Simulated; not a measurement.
**BrF$_{2}$H$_{3}$Si$_{2}$ (SMILES F[SiH](F)[SiH2]Br): density, localisation and related maps**

Input file:

```
crystal:
  periodic: [false, false, false]
  atoms:
    - {symbol: Br, position_ang: [-0.747592, 1.708864, -1.664659]}
    - {symbol: F, position_ang: [-0.557766, -0.293839, 2.979539]}
    - {symbol: F, position_ang: [-1.196620, -1.583273, 0.804915]}
    - {symbol: Si, position_ang: [-0.380762, -0.298367, 1.364794]}
    - {symbol: Si, position_ang: [-1.338207, 1.649676, 0.497211]}
    - {symbol: H, position_ang: [1.056203, -0.497971, 1.058902]}
    - {symbol: H, position_ang: [-2.822321, 1.632213, 0.593644]}
    - {symbol: H, position_ang: [-0.786828, 2.859847, 1.165727]}
basis:
  gaussian:
    orbitals: def2-TZVPD
hamiltonian:
  xc: pbe0
output:
  forces: true
  orbitals: {seedname: orbitals}
```

Run with:

```sh
dft run input.yaml --threads 2 --pin off --max-ram 4350MiB --events-out events.jsonl --progress --plain --runs-dir runs
```

Geometry: PBE0-D3(BJ)/pcseg-1.

Method: isolated molecule in a Gaussian basis; Kohn-Sham density functional theory, functional PBE0.

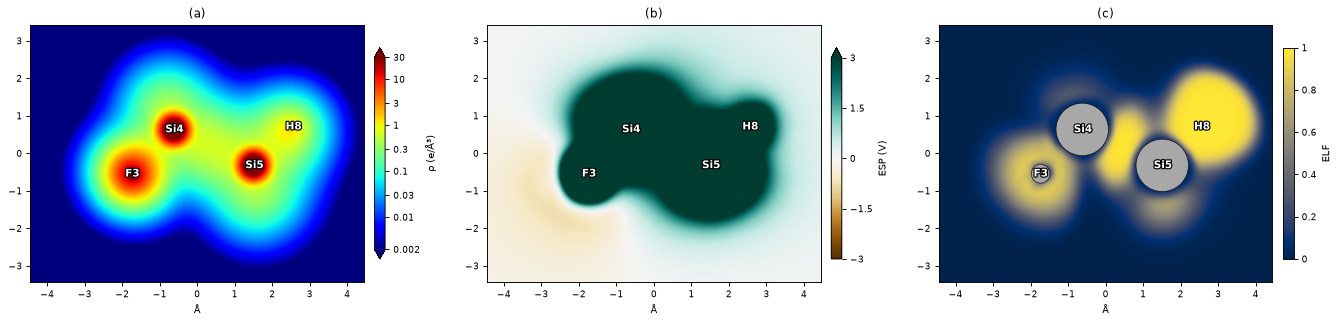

Figure 1. (a) electron density; (b) electrostatic potential; (c) ELF on the plane of atoms F3, Si4 and Si5. Grey discs cover the atomic cores in the ELF map.

What does the map show?

Atoms in the plane: F, Si and H. Si–F (1.62 Å): the density is about 1.1 e/Å³ at the midpoint; the ELF peaks at about 0.85 in the valence shell of F, 0.6 Å from its nucleus, and is about 0.55 at the midpoint. Si–Si (2.34 Å): the density is about 0.68 e/Å³ at the midpoint; the ELF peaks at about 1 between the atoms (a covalent bond). Si–H (1.49 Å): ρ at the midpoint is about 0.81 e/Å³; the ELF climbs to about 1 towards the hydrogen, as it does in any bond to H. The ELF also peaks beside F3, away from the bonds: lone-pair regions. In this plane, outside the dense part of the molecule, the potential is most negative (−0.7 V) near F3.

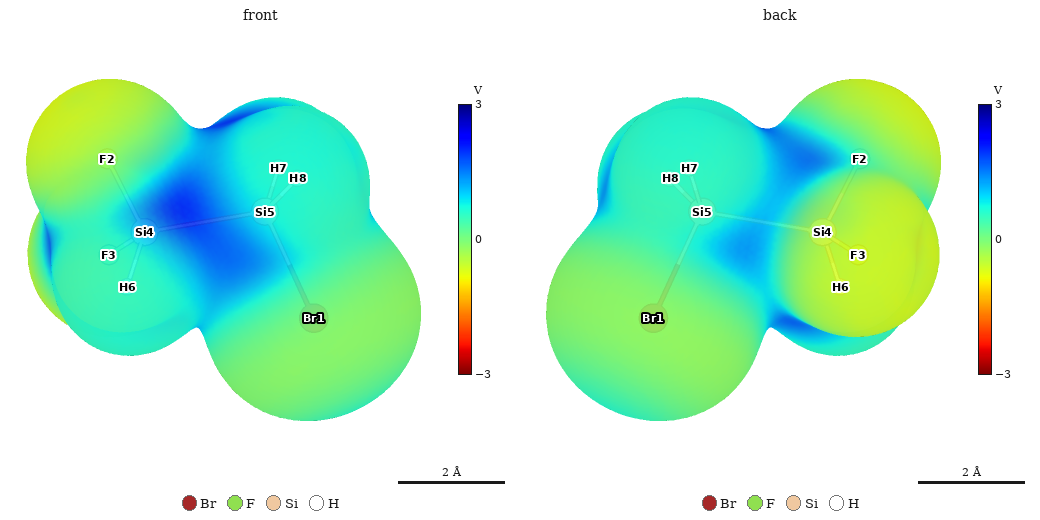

Figure 2. The electrostatic potential painted on the density surface at 0.002 e/bohr³, seen from the front and from behind; the colour scale runs from red (negative) to blue (positive).

Which sites attract a positive test charge, and which a negative one?

A positive charge is drawn to the negative regions and a negative charge to the positive ones. The most negative region (about −0.7 V, or −16 kcal/mol for a unit charge) lies over F2 and F3, the most positive (about +2.0 V, or +46 kcal/mol for a unit charge) over Si4 and Si5. Br1 shows a σ-hole: about +0.6 V, or +14 kcal/mol for a unit charge at the tip opposite its bond, against about −0.1 V on its flanks.

What dipole moment does the calculation give?

Its dipole moment is 1.36 D.

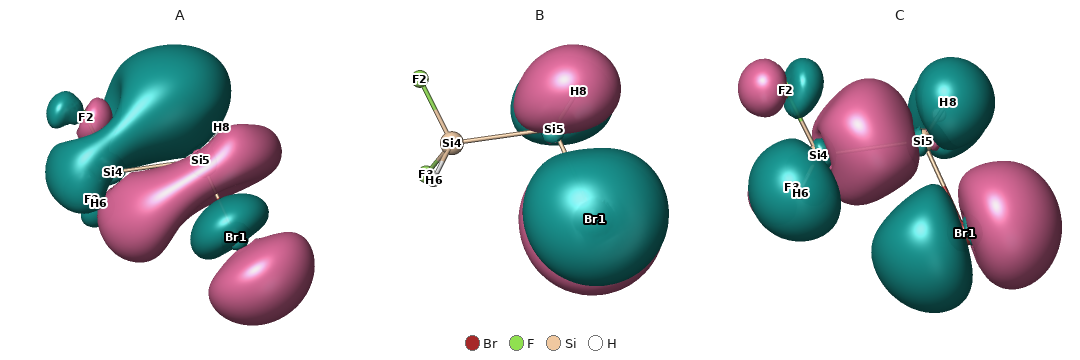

Figure 3. Three frontier orbitals at ±0.05 Å⁻³ᐟ² (teal and pink are the two phases), in no order.

Order the three orbitals by energy and name them.

B is the HOMO−1 (−8.79 eV). By Hirshfeld shares it lies mainly on Br1 (about 80 %); largely a lone pair of Br1. C is the HOMO (−8.38 eV). By Hirshfeld shares it lies mainly on Br1 (about 50 %), Si5 (about 20 %) and Si4 (about 15 %). A is the LUMO (−1.43 eV). It lies mainly on Si5 (about 35 %), Si4 (about 25 %) and Br1 (about 25 %).

What is the HOMO–LUMO gap?

6.95 eV between the orbital energies.

Timing: the run behind this (8 atoms in its input) took 14 s of wall time on 2 threads of Intel Xeon Platinum 8259CL (Skylake/Cascade Lake). The host was shared, and the program was a development build.
